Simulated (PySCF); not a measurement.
## Electronic structure of C₇H₁₂N (SMILES [H]/[C]=C\CCC(=C)CN) (doublet) in real space

Input file:

```
{"job": {"kind": "epr", "basis": "pcH-1"}, "charge": 0, "multiplicity": 2}
C      3.520610    -0.067695     0.322645
C      2.256502     0.183872     0.291220
C      1.151757    -0.677651     0.889473
C      0.075347    -1.007386    -0.151378
C     -0.616633     0.214979    -0.680944
C     -0.395190     0.687894    -1.897413
C     -1.598910     0.869548     0.255723
N     -2.560977    -0.116106     0.738188
H      4.176560    -0.818851     0.697772
H      1.876392     1.077015    -0.193795
H      0.705163    -0.130848     1.722737
H      1.580740    -1.602836     1.277183
H      0.533231    -1.557838    -0.975244
H     -0.672826    -1.641906     0.329308
H     -0.899603     1.564224    -2.270511
H      0.309332     0.223426    -2.566868
H     -1.068197     1.257887     1.132197
H     -2.069884     1.725672    -0.254853
H     -3.089091    -0.492080    -0.043120
H     -3.219470     0.319359     1.374644
```

Run with:

```sh
OMP_NUM_THREADS=1 python probes_run.py task.json out
```

Geometry: GFN2-xTB.

The calculation used PySCF, UKS B3LYP, pcH-1 on C H N, non-relativistic, mean-field spin-orbit, GIAO.

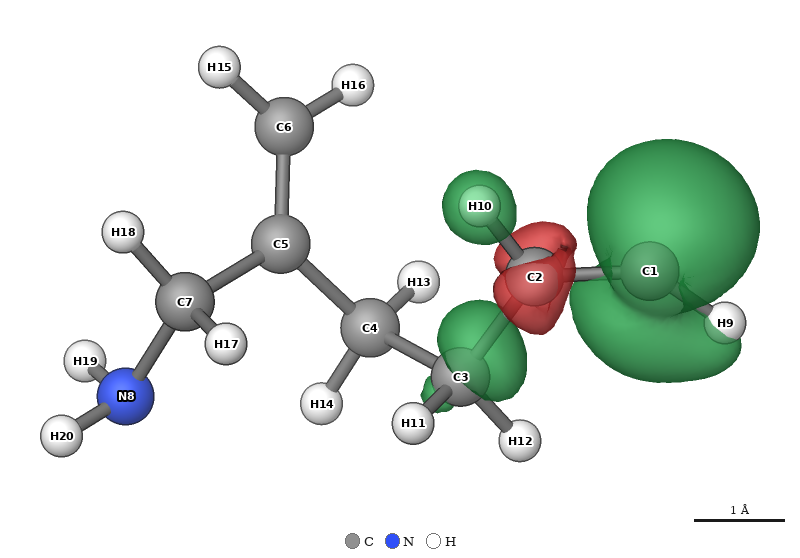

Figure 1. Isosurfaces of the spin density (α minus β) at +0.03 (green) and −0.03 e/Å³ (red), seen across its widest extent.

> Describe the spin distribution.

The unpaired spin (1 electron) lies mostly on C1 (about 0.8), in electrons by Hirshfeld's partition.

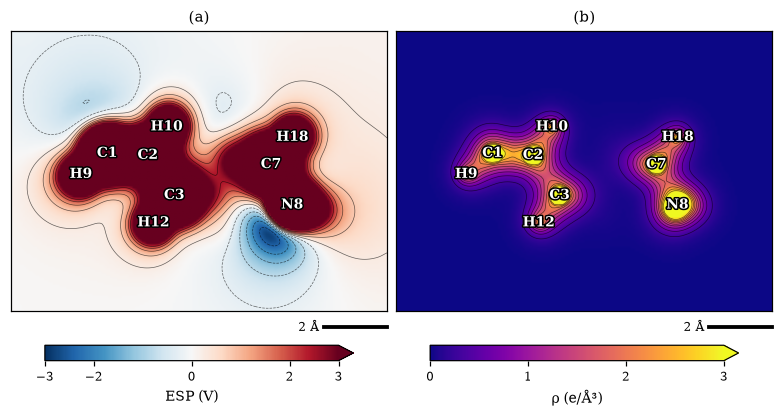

Figure 2. (a) electrostatic potential; (b) total electron density on the plane of atoms C3, C2 and H10.

> Read the bonding off the picture.

- The plane passes through C, N and H nuclei.
- C–C (1.29 Å): the density is about 2.5 e/Å³ at the midpoint.
- C–N (1.46 Å): ρ is about 1.9 e/Å³ halfway.
- C–H (1.07 Å): ρ at the midpoint is about 2.1 e/Å³.
- In this plane, outside the dense part of the molecule, the potential is most negative (−2.8 V) near N8.

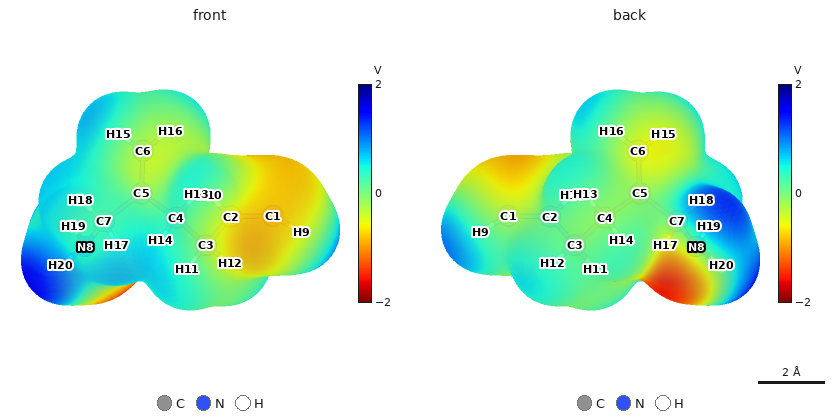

Figure 3. The electrostatic potential painted on the density surface at 0.002 e/bohr³, seen from the front and from behind; the colour scale runs from red (negative) to blue (positive).

> Which sites attract a positive test charge, and which a negative one?

A positive charge is drawn to the negative regions and a negative charge to the positive ones. The most negative region (about −1.5 V) lies over N8, the most positive (about +1.5 V) over H20. N8 is a likely acceptor of a hydrogen bond.

Time and hardware: the PySCF run behind this (20 atoms in its input) took 1.7 min of wall time on one thread of Arm Neoverse V1, with a peak memory of 1.1 GiB. The host was shared with other jobs, which can slow a run.
